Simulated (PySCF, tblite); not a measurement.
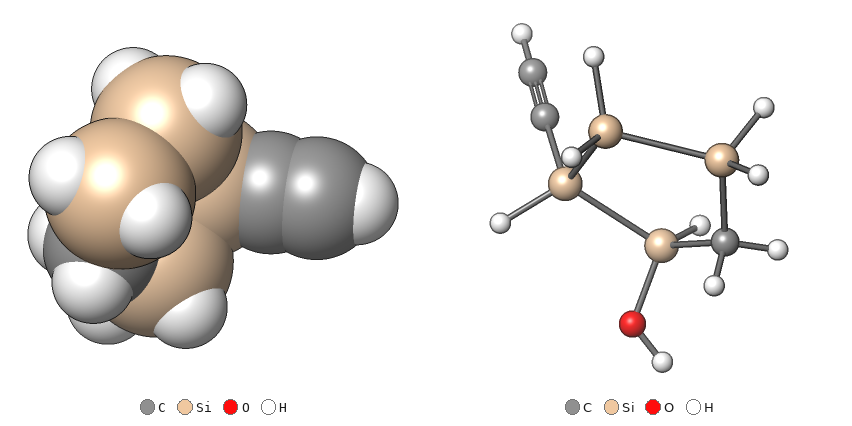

Both panels show the same species.

The computed structure is the end point of a GFN2-xTB optimisation. A GFN2-xTB frequency run at this geometry shows a minimum.

> Give the formula.

C3H10OSi4, 18 atoms: 3 carbon, 10 hydrogen, 1 oxygen and 4 silicon.

> What is the point group of this geometry?

C1.

> Write the SMILES.

C#C[Si@@H]1[SiH2][SiH2]C[Si@H]1O

More results for the same structure follow; atom numbers are the same in all pictures, views and colours differ.

**Shape**

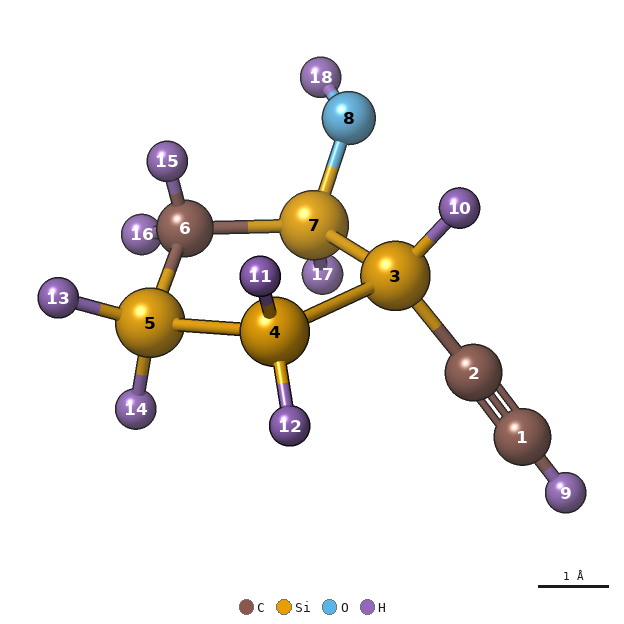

The atoms are numbered. A GFN2-xTB frequency run at this geometry shows a minimum.

> Describe the coordination of atom 1.

C1 has 2 neighbours (C2 at 1.20, H9 at 1.05 Å); the arrangement is linear.

> How are the neighbours of atom 2 arranged?

C2 has 2 neighbours (C1 at 1.20, Si3 at 1.85 Å); the arrangement is linear.

> What is the geometry at Si4?

Si4 has 4 neighbours (Si3 at 2.35, Si5 at 2.33, H11 at 1.47, H12 at 1.47 Å); the arrangement is tetrahedral.

> Describe the coordination of atom 8.

O8 has 2 neighbours (Si7 at 1.64, H18 at 0.95 Å); the arrangement is bent.

> What is the dihedral angle Si5–C6–Si7–O8?

143° in size, that is anticlinal.

**NMR shielding**

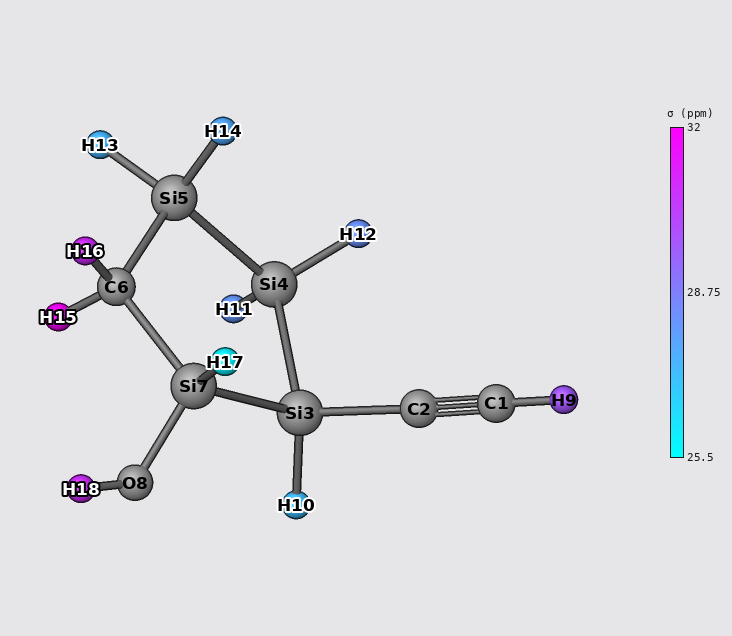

Atoms are coloured by their isotropic NMR shieldings (H only, the others grey). A GFN2-xTB frequency run at this geometry shows a minimum. Level of theory: GIAO PBE0/pcSseg-1 NMR shielding, non-relativistic, gas phase (PySCF 2.14.0).

> Which H atom is the most shielded (lowest chemical shift)?

H15 (31.92 ppm).

> Which H atom is the least shielded (highest chemical shift)?

H17 (25.86 ppm).

> How wide is the range of H shifts?

6.06 ppm.

List the isotropic NMR shieldings of the H atoms.

```csv
atom,σ (ppm)
H9,29.74
H10,27.12
H11,28.12
H12,28.22
H13,27.35
H14,27.64
H15,31.92
H16,30.88
H17,25.86
H18,30.78
```

**Dipole moment**

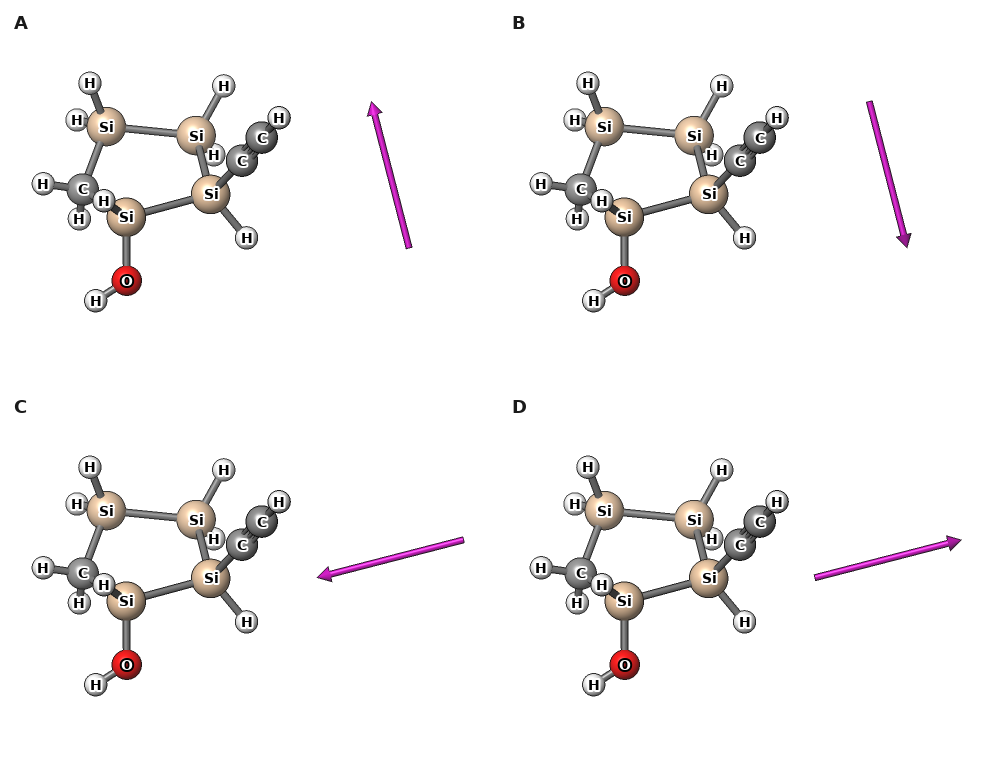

The same molecule four times, each with an arrow. A GFN2-xTB frequency run at this geometry shows a minimum. Properties computed with PBE0/pcSseg-1, gas phase (PySCF 2.14.0).

> Which arrow points along the dipole moment, from the negative to the positive end?

C. The dipole moment is 1.81 D.

**Ring current**

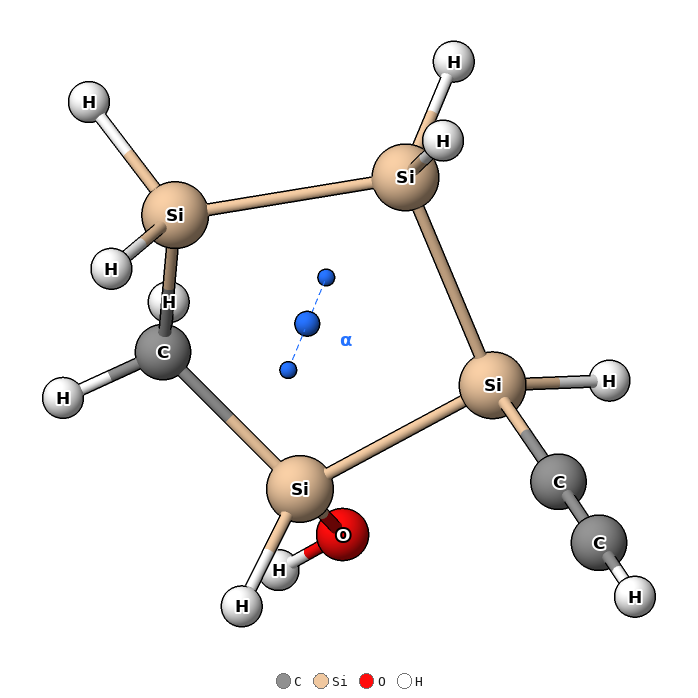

The small points mark where nucleus-independent chemical shifts (NICS) were computed: at the centre of each lettered ring and 1 Å above and below it. A GFN2-xTB frequency run at this geometry shows a minimum. Properties computed with GIAO PBE0/pcSseg-1 NMR shielding, non-relativistic, gas phase (PySCF 2.14.0).

Give NICS(0), NICS(1) and the out-of-plane component NICS(1)zz for each ring (means of the two sides).

```tsv
ring	members	NICS(0)	NICS(1)	NICS(1)zz
α	CSi4	−1.9	−2.3	1.7
```

Values in ppm.

> What do the values say about the ring currents?

Ring α: weak, as in a non-aromatic ring. NICS is one index among several.

The geometry is semi-empirical. Around Si such bond lengths and angles can be off by a tenth of an ångström or more and by several degrees, and values that hang on the shape move with them.

Wall time with 18 atoms in the input: PBE0/pcSseg-1 NMR shielding in PySCF, 2.1 min, on one thread of Intel Xeon at 2.5 GHz. The hosts were shared, so the times are rough.
